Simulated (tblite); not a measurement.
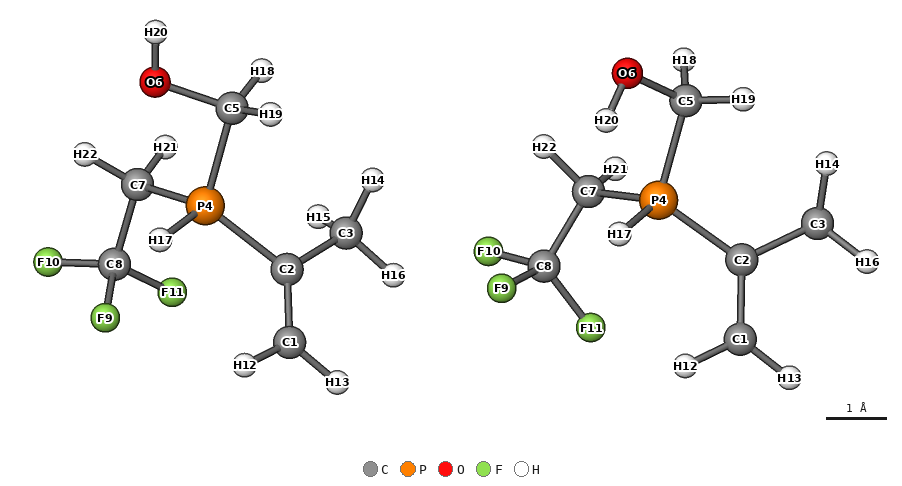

Two geometries of C6H11F3OP (charge +1), drawn at one scale. One is the start of a relaxation, the other its converged end. The picture is a ball-and-stick view, seen at a tilt.

All numbers below come from GFN2-xTB geometry optimisation, gas phase (tblite 0.8.0). 

**Which geometry has the lower energy?**

The left one is the relaxed one. Over 164 geometry steps the energy falls by 1.007 eV. H20 moves most after the best rigid fit: 1.51 Å. Largest moves by element: H 1.51 Å, F 1.09 Å, C 0.53 Å, O 0.46 Å, P 0.16 Å. Some distances before and after: C8–F10 1.391 → 1.318 Å, P4–H17 1.419 → 1.375 Å, C2–P4 1.765 → 1.807 Å, C8–F11 1.372 → 1.335 Å. Bond angles that change, for instance: P4–C5–O6 107.0° → 97.8°, C1–C2–C3 117.5° → 126.4°, P4–C7–C8 114.3° → 106.7°. Among other motions, groups turn about C5–O6 by about 145°, C2–C3 by about 30°, C2–P4 by about 25°.
